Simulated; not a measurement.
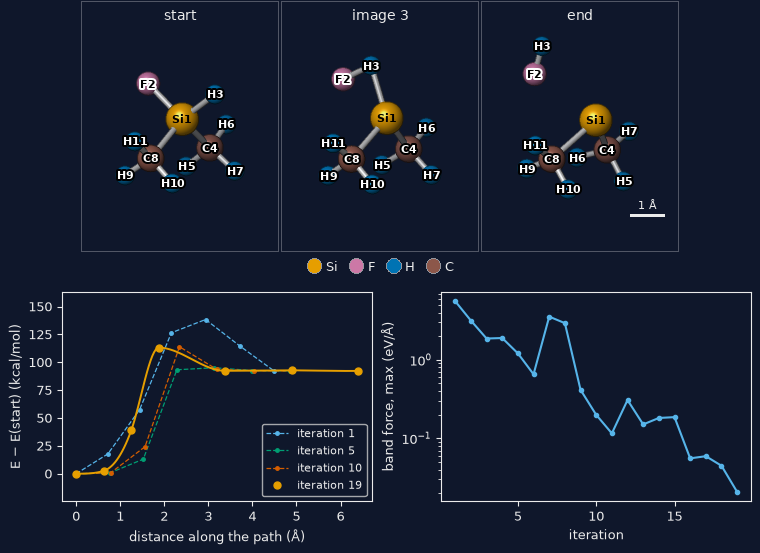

NEB run on C$_{2}$H$_{7}$FSi. Images are numbered from 0 (start) to 6 (end). The plot follows the band through its iterations. A ball-and-stick model, seen from a free direction.

All numbers below come from RHF/6-31G* in the program. Settings: 5 movable images; climbing image; force threshold 0.03 eV/Å; iteration limit 60; starting path through a guess of the saddle point.

> Did the band converge, and can the barrier be trusted?

The run is converged, with reservations. The band converged in 19 iterations. The largest component of the band force went from 5.6 to 0.021 eV/Å. The climbing image converged on the top of the path. Its vibrational analysis gives one imaginary mode (1762i cm⁻¹), as a transition state must have. The first iteration put the highest image at 138.4 kcal/mol. The highest point, image 3, lies 113.1 kcal/mol above the start and 20.9 kcal/mol above the end; the end is at +92.2 kcal/mol relative to the start.

Limits of the set-up: Hartree-Fock leaves out electron correlation.

Time and hardware: of two timed runs behind this, the shorter took 65 s of wall time and the longer 1.8 min, on one thread of Arm Neoverse V2. Launch command: `dft run input.yaml --threads 1 --pin off --max-ram 2048MiB --backend cpu --events-out ev --progress --plain --runs-dir out`. The hosts were shared, and the program was a development build.
